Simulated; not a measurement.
**Nudged elastic band of WH$_{7}$Cl (part 1 of 2)**

The run: nudged elastic band of WH$_{7}$Cl. Method and program: RKS B3LYP/def2-SVP.

The run did not end well. One setting was made poor on purpose. It belongs to a series of runs on one base structure; here: band between the two ends.

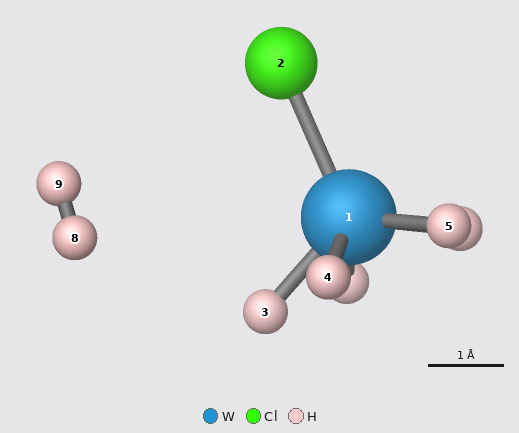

*The structure as given in the input (ball-and-stick view, seen at a tilt; atoms are numbered from 1 in the order of the input). Sticks mark near contacts.*

### Input
```yaml
crystal:
  periodic: [false, false, false]
  atoms:
    - { symbol: W, position_ang: [-0.334776, -0.327001, 0.050567] }
    - { symbol: Cl, position_ang: [-0.573793, -0.54202, 2.278441] }
    - { symbol: H, position_ang: [1.242753, -0.033494, -0.462952] }
    - { symbol: H, position_ang: [-0.027403, 1.243476, -0.476272] }
    - { symbol: H, position_ang: [-1.623465, 0.440754, -0.716797] }
    - { symbol: H, position_ang: [0.433781, -1.627469, -0.695828] }
    - { symbol: H, position_ang: [-1.337529, -1.333527, -0.855191] }
    - { symbol: H, position_ang: [2.409999, 2.436999, 1.724434] }
    - { symbol: H, position_ang: [2.251933, 2.285684, 2.452798] }
basis:
  gaussian: { orbitals: def2-SVP }
hamiltonian:
  xc: b3lyp
neb:
  order_check: false
  images: 5
  f_tol: 0.03
  max_iterations: 60
  max_displacement: 0.02
  optimiser: fire
  final_atoms:
    - { symbol: W, position_ang: [0.08203724, 0.08442774, -0.51241835] }
    - { symbol: Cl, position_ang: [0.40510608, 0.44067841, 2.69142421] }
    - { symbol: H, position_ang: [1.50997956, -0.55545408, 0.10660404] }
    - { symbol: H, position_ang: [-0.56110439, 1.52023164, 0.0846585] }
    - { symbol: H, position_ang: [-1.36527655, -0.07252327, 0.33047456] }
    - { symbol: H, position_ang: [-0.08711396, -1.35352854, 0.34402185] }
    - { symbol: H, position_ang: [-0.08578494, -0.10122126, -2.2336585] }
    - { symbol: H, position_ang: [1.22971194, 1.23434297, -0.05918049] }
    - { symbol: H, position_ang: [1.31394502, 1.3464484, 2.54727417] }
  initial_path:
    images:
      - { positions_ang: [[-0.334776, -0.327001, 0.050567], [-0.573793, -0.54202, 2.278441], [1.242753, -0.033494, -0.462952], [-0.027403, 1.243476, -0.476272], [-1.623465, 0.440754, -0.716797], [0.433781, -1.627469, -0.695828], [-1.337529, -1.333527, -0.855191], [2.409999, 2.436999, 1.724434], [2.251933, 2.285684, 2.452798]] }
      - { positions_ang: [[-0.22616113, -0.2196991, 0.03732542], [-0.37041129, -0.34289736, 2.43556106], [1.39874919, -0.03016953, -0.31436223], [-0.01531244, 1.40044647, -0.32664717], [-1.65851145, 0.29827933, -0.46490893], [0.28027685, -1.65983868, -0.44752466], [-0.90413851, -0.90336393, -1.13962874], [2.05438442, 2.08373936, 1.34803109], [1.88262435, 1.91690545, 2.17135417]] }
      - { positions_ang: [[-0.11754626, -0.11239721, 0.02408383], [-0.16702957, -0.14377471, 2.59268112], [1.55474539, -0.02684507, -0.16577246], [-0.00322188, 1.55741695, -0.17702235], [-1.6935579, 0.15580465, -0.21302087], [0.1267727, -1.69220836, -0.19922132], [-0.47074803, -0.47320086, -1.42406649], [1.69876984, 1.73047972, 0.97162819], [1.5133157, 1.54812689, 1.88991035]] }
      - { positions_ang: [[-0.00893138, -0.00509531, 0.01084225], [0.03635214, 0.05534793, 2.74980118], [1.71074158, -0.0235206, -0.0171827], [0.00886869, 1.71438742, -0.02739752], [-1.72860435, 0.01332998, 0.0388672], [-0.02673145, -1.72457805, 0.04908202], [-0.03735754, -0.04303779, -1.70850423], [1.34315527, 1.37722007, 0.59522528], [1.14400705, 1.17934834, 1.60846652]] }
      - { positions_ang: [[0.02139149, 0.0247457, -0.16357795], [0.15927012, 0.18379143, 2.73034219], [1.64382091, -0.20083176, 0.02407955], [-0.18112234, 1.64966883, 0.00995448], [-1.60749508, -0.01528777, 0.13606965], [-0.04685895, -1.60089488, 0.1473953], [-0.0535, -0.06243228, -1.88355565], [1.30534083, 1.32959437, 0.37709002], [1.20065304, 1.23504836, 1.9214024]] }
      - { positions_ang: [[0.05171437, 0.05458672, -0.33799815], [0.2821881, 0.31223492, 2.7108832], [1.57690023, -0.37814292, 0.0653418], [-0.37111337, 1.58495023, 0.04730649], [-1.48638582, -0.04390552, 0.23327211], [-0.06698645, -1.47721171, 0.24570858], [-0.06964247, -0.08182677, -2.05860707], [1.26752638, 1.28196867, 0.15895477], [1.25729903, 1.29074838, 2.23433829]] }
      - { positions_ang: [[0.08203724, 0.08442774, -0.51241835], [0.40510608, 0.44067841, 2.69142421], [1.50997956, -0.55545408, 0.10660404], [-0.56110439, 1.52023164, 0.0846585], [-1.36527655, -0.07252327, 0.33047456], [-0.08711396, -1.35352854, 0.34402185], [-0.08578494, -0.10122126, -2.2336585], [1.22971194, 1.23434297, -0.05918049], [1.31394502, 1.3464484, 2.54727417]] }
```

Command:
```bash
dft run input.yaml --threads 1 --pin off --max-ram 2048MiB --backend cpu --events-out ev --progress --plain --runs-dir out
```

### Log
```
Engine: dft, aarch64-unknown-linux-gnu
Functional definition: B3LYP
  parameter a0 = 0.2
  parameter ax = 0.72
  parameter ac = 0.81
  exchange = (1 - a0 - ax)*slater_x + ax*b88_x + a0*exact_x
  correlation = (1 - ac)*vwn_rpa_c + ac*lyp_c
908 factors; integrals over basis functions are off by at most 5.6e-4 eV
mean field evaluation 1: about -14456.9719 eV, gradient 1.9e1 eV
mean field evaluation 2: about -14457.3112 eV, gradient 1.8e1 eV
mean field evaluation 4: about -14458.1518 eV, gradient 2.4e0 eV
mean field evaluation 8: about -14458.1911 eV, gradient 2.6e-2 eV
mean field -14458.19112762 eV, -531.3287238262 hartree, gradient 7.4e-5 eV, S^2 0.000000; 0 other end points of the search recorded, 0 dependent functions left out
the calculation of the forces begins
reference -14458.19143331 eV, -531.3287350599 hartree; 19, 19 occupied and 66, 66 virtual orbitals, 908 factors
912 factors; integrals over basis functions are off by at most 8.0e-4 eV
mean field evaluation 16: about -14455.5086 eV, gradient 1.7e1 eV
mean field -14456.56015160 eV, -531.2687865628 hartree, gradient 5.6e-6 eV, S^2 0.000000; 0 other end points of the search recorded, 0 dependent functions left out
[... from here on the field's lines of each further geometry are left out, up to the last ...]
NEB iter   1: max|band force component| = 1.336e1 eV/Å  barrier→ = 6.6685 eV  barrier← = 5.0375 eV  Δτ_max = 0.0200 Å  (251 SCF iters)
NEB iter   2: max|band force component| = 1.238e1 eV/Å  barrier→ = 6.5500 eV  barrier← = 4.9190 eV  Δτ_max = 0.0200 Å  (179 SCF iters)
NEB iter   3: max|band force component| = 1.142e1 eV/Å  barrier→ = 6.4151 eV  barrier← = 4.7841 eV  Δτ_max = 0.0200 Å  (177 SCF iters)
NEB iter   4: max|band force component| = 1.049e1 eV/Å  barrier→ = 6.2630 eV  barrier← = 4.6320 eV  Δτ_max = 0.0200 Å  (175 SCF iters)
NEB iter   5: max|band force component| = 9.559e0 eV/Å  barrier→ = 6.0937 eV  barrier← = 4.4627 eV  Δτ_max = 0.0200 Å  (175 SCF iters)
NEB iter   6: max|band force component| = 8.642e0 eV/Å  barrier→ = 5.9081 eV  barrier← = 4.2771 eV  Δτ_max = 0.0200 Å  (176 SCF iters)
NEB iter   7: max|band force component| = 7.731e0 eV/Å  barrier→ = 5.7080 eV  barrier← = 4.0770 eV  Δτ_max = 0.0200 Å  (177 SCF iters)
NEB iter   8: max|band force component| = 6.844e0 eV/Å  barrier→ = 5.4956 eV  barrier← = 3.8646 eV  Δτ_max = 0.0200 Å  (173 SCF iters)
NEB iter   9: max|band force component| = 6.370e0 eV/Å  barrier→ = 5.2817 eV  barrier← = 3.6508 eV  Δτ_max = 0.0200 Å  (174 SCF iters)
NEB iter  10: max|band force component| = 5.843e0 eV/Å  barrier→ = 5.0748 eV  barrier← = 3.4438 eV  Δτ_max = 0.0200 Å  (174 SCF iters)
NEB iter  11: max|band force component| = 5.287e0 eV/Å  barrier→ = 4.8752 eV  barrier← = 3.2442 eV  Δτ_max = 0.0200 Å  (173 SCF iters)
NEB iter  12: max|band force component| = 4.720e0 eV/Å  barrier→ = 4.6828 eV  barrier← = 3.0518 eV  Δτ_max = 0.0200 Å  (173 SCF iters)
NEB iter  13: max|band force component| = 4.157e0 eV/Å  barrier→ = 4.4969 eV  barrier← = 2.8660 eV  Δτ_max = 0.0200 Å  (172 SCF iters)
NEB iter  14: max|band force component| = 3.610e0 eV/Å  barrier→ = 4.3160 eV  barrier← = 2.6851 eV  Δτ_max = 0.0200 Å  (174 SCF iters)
NEB iter  15: max|band force component| = 3.110e0 eV/Å  barrier→ = 4.1647 eV  barrier← = 2.5337 eV  Δτ_max = 0.0200 Å  (171 SCF iters)
NEB iter  16: max|band force component| = 2.676e0 eV/Å  barrier→ = 4.0961 eV  barrier← = 2.4651 eV  Δτ_max = 0.0200 Å  (170 SCF iters)
NEB iter  17: max|band force component| = 2.249e0 eV/Å  barrier→ = 4.0307 eV  barrier← = 2.3997 eV  Δτ_max = 0.0200 Å  (174 SCF iters)
NEB iter  18: max|band force component| = 1.830e0 eV/Å  barrier→ = 3.9694 eV  barrier← = 2.3384 eV  Δτ_max = 0.0200 Å  (173 SCF iters)
NEB iter  19: max|band force component| = 1.551e0 eV/Å  barrier→ = 3.9196 eV  barrier← = 2.2886 eV  Δτ_max = 0.0200 Å  (177 SCF iters)
NEB iter  20: max|band force component| = 1.566e0 eV/Å  barrier→ = 3.8801 eV  barrier← = 2.2491 eV  Δτ_max = 0.0200 Å  (178 SCF iters)
NEB iter  21: max|band force component| = 1.559e0 eV/Å  barrier→ = 3.8493 eV  barrier← = 2.2184 eV  Δτ_max = 0.0200 Å  (178 SCF iters)
NEB iter  22: max|band force component| = 1.532e0 eV/Å  barrier→ = 3.8258 eV  barrier← = 2.1948 eV  Δτ_max = 0.0200 Å  (175 SCF iters)
NEB iter  23: max|band force component| = 1.487e0 eV/Å  barrier→ = 3.8081 eV  barrier← = 2.1771 eV  Δτ_max = 0.0200 Å  (174 SCF iters)
NEB iter  24: max|band force component| = 1.427e0 eV/Å  barrier→ = 3.7951 eV  barrier← = 2.1641 eV  Δτ_max = 0.0200 Å  (174 SCF iters)
NEB iter  25: max|band force component| = 1.407e0 eV/Å  barrier→ = 3.7859 eV  barrier← = 2.1549 eV  Δτ_max = 0.0200 Å  (170 SCF iters)
NEB iter  26: max|band force component| = 1.393e0 eV/Å  barrier→ = 3.7798 eV  barrier← = 2.1489 eV  Δτ_max = 0.0200 Å  (169 SCF iters)
NEB iter  27: max|band force component| = 1.374e0 eV/Å  barrier→ = 3.7764 eV  barrier← = 2.1454 eV  Δτ_max = 0.0200 Å  (170 SCF iters)
NEB iter  28: max|band force component| = 1.353e0 eV/Å  barrier→ = 3.7751 eV  barrier← = 2.1441 eV  Δτ_max = 0.0200 Å  (169 SCF iters)
NEB iter  29: max|band force component| = 1.328e0 eV/Å  barrier→ = 3.7757 eV  barrier← = 2.1447 eV  Δτ_max = 0.0200 Å  (170 SCF iters)
NEB iter  30: max|band force component| = 1.299e0 eV/Å  barrier→ = 3.7779 eV  barrier← = 2.1470 eV  Δτ_max = 0.0193 Å  (169 SCF iters)
NEB iter  31: max|band force component| = 1.267e0 eV/Å  barrier→ = 3.7815 eV  barrier← = 2.1505 eV  Δτ_max = 0.0200 Å  (171 SCF iters)
NEB iter  32: max|band force component| = 1.228e0 eV/Å  barrier→ = 3.7859 eV  barrier← = 2.1549 eV  Δτ_max = 0.0179 Å  (170 SCF iters)
NEB iter  33: max|band force component| = 1.188e0 eV/Å  barrier→ = 3.7913 eV  barrier← = 2.1603 eV  Δτ_max = 0.0200 Å  (171 SCF iters)
NEB iter  34: max|band force component| = 1.135e0 eV/Å  barrier→ = 3.7976 eV  barrier← = 2.1666 eV  Δτ_max = 0.0164 Å  (169 SCF iters)
NEB iter  35: max|band force component| = 1.086e0 eV/Å  barrier→ = 3.8034 eV  barrier← = 2.1724 eV  Δτ_max = 0.0200 Å  (170 SCF iters)
NEB iter  36: max|band force component| = 1.012e0 eV/Å  barrier→ = 3.8101 eV  barrier← = 2.1792 eV  Δτ_max = 0.0149 Å  (169 SCF iters)
NEB iter  37: max|band force component| = 9.509e-1 eV/Å  barrier→ = 3.8147 eV  barrier← = 2.1837 eV  Δτ_max = 0.0200 Å  (163 SCF iters)
NEB iter  38: max|band force component| = 8.516e-1 eV/Å  barrier→ = 3.8196 eV  barrier← = 2.1886 eV  Δτ_max = 0.0135 Å  (166 SCF iters)
NEB iter  39: max|band force component| = 7.809e-1 eV/Å  barrier→ = 3.8209 eV  barrier← = 2.1899 eV  Δτ_max = 0.0200 Å  (163 SCF iters)
NEB iter  40: max|band force component| = 6.571e-1 eV/Å  barrier→ = 3.8201 eV  barrier← = 2.1891 eV  Δτ_max = 0.0123 Å  (168 SCF iters)
NEB iter  41: max|band force component| = 6.193e-1 eV/Å  barrier→ = 3.8156 eV  barrier← = 2.1846 eV  Δτ_max = 0.0200 Å  (166 SCF iters)
NEB iter  42: max|band force component| = 5.928e-1 eV/Å  barrier→ = 3.8035 eV  barrier← = 2.1725 eV  Δτ_max = 0.0129 Å  (167 SCF iters)
NEB iter  43: max|band force component| = 5.984e-1 eV/Å  barrier→ = 3.7904 eV  barrier← = 2.1594 eV  Δτ_max = 0.0200 Å  (166 SCF iters)
NEB iter  44: max|band force component| = 6.136e-1 eV/Å  barrier→ = 3.7653 eV  barrier← = 2.1343 eV  Δτ_max = 0.0137 Å  (167 SCF iters)
NEB iter  45: max|band force component| = 6.250e-1 eV/Å  barrier→ = 3.7429 eV  barrier← = 2.1119 eV  Δτ_max = 0.0200 Å  (167 SCF iters)
NEB iter  46: max|band force component| = 6.400e-1 eV/Å  barrier→ = 3.7056 eV  barrier← = 2.0746 eV  Δτ_max = 0.0141 Å  (162 SCF iters)
NEB iter  47: max|band force component| = 6.497e-1 eV/Å  barrier→ = 3.6746 eV  barrier← = 2.0437 eV  Δτ_max = 0.0200 Å  (164 SCF iters)
NEB iter  48: max|band force component| = 6.608e-1 eV/Å  barrier→ = 3.6267 eV  barrier← = 1.9957 eV  Δτ_max = 0.0143 Å  (163 SCF iters)
NEB iter  49: max|band force component| = 6.686e-1 eV/Å  barrier→ = 3.5887 eV  barrier← = 1.9578 eV  Δτ_max = 0.0200 Å  (164 SCF iters)
NEB iter  50: max|band force component| = 6.856e-1 eV/Å  barrier→ = 3.5319 eV  barrier← = 1.9009 eV  Δτ_max = 0.0140 Å  (164 SCF iters)
NEB iter  51: max|band force component| = 6.968e-1 eV/Å  barrier→ = 3.4890 eV  barrier← = 1.8580 eV  Δτ_max = 0.0200 Å  (163 SCF iters)
NEB iter  52: max|band force component| = 7.047e-1 eV/Å  barrier→ = 3.4246 eV  barrier← = 1.7936 eV  Δτ_max = 0.0133 Å  (162 SCF iters)
NEB iter  53: max|band force component| = 6.975e-1 eV/Å  barrier→ = 3.3790 eV  barrier← = 1.7480 eV  Δτ_max = 0.0200 Å  (166 SCF iters)
NEB iter  54: max|band force component| = 6.729e-1 eV/Å  barrier→ = 3.3078 eV  barrier← = 1.6768 eV  Δτ_max = 0.0124 Å  (161 SCF iters)
NEB iter  55: max|band force component| = 6.498e-1 eV/Å  barrier→ = 3.2620 eV  barrier← = 1.6310 eV  Δτ_max = 0.0200 Å  (166 SCF iters)
NEB iter  56: max|band force component| = 6.207e-1 eV/Å  barrier→ = 3.1872 eV  barrier← = 1.5562 eV  Δτ_max = 0.0118 Å  (160 SCF iters)
NEB iter  57: max|band force component| = 6.005e-1 eV/Å  barrier→ = 3.1435 eV  barrier← = 1.5125 eV  Δτ_max = 0.0200 Å  (165 SCF iters)
NEB iter  58: max|band force component| = 5.558e-1 eV/Å  barrier→ = 3.0690 eV  barrier← = 1.4381 eV  Δτ_max = 0.0109 Å  (161 SCF iters)
NEB iter  59: max|band force component| = 5.298e-1 eV/Å  barrier→ = 3.0289 eV  barrier← = 1.3979 eV  Δτ_max = 0.0200 Å  (167 SCF iters)
the calculation of the forces begins
reference -14455.23652598 eV, -531.2201442187 hartree; 19, 19 occupied and 66, 66 virtual orbitals, 908 factors
these checks for a lower state are left out or cut short: starts, cluster_reference, orbital_swaps, neighbouring_geometries, increment
912 factors; integrals over basis functions are off by at most 1.8e-3 eV
mean field evaluation 2176: about -14456.2051 eV, gradient 2.3e0 eV
mean field -14456.23266540 eV, -531.2567516669 hartree, gradient 1.1e-5 eV, S^2 0.000000; 0 other end points of the search recorded, 0 dependent functions left out
the calculation of the forces begins
reference -14456.23294055 eV, -531.2567617786 hartree; 19, 19 occupied and 66, 66 virtual orbitals, 912 factors
NEB iter  60: max|band force component| = 1.051e0 eV/Å  barrier→ = 2.9549 eV  barrier← = 1.3239 eV  CI = image 4  Δτ_max = 0.0155 Å  (160 SCF iters)
```

Timing: the B3LYP/def2-SVP path search behind this (9 atoms in its input) lasted 21 min of wall time on one thread of Arm Neoverse V1, with a peak memory of 0.17 GiB. The host was shared, and the program was a development build.
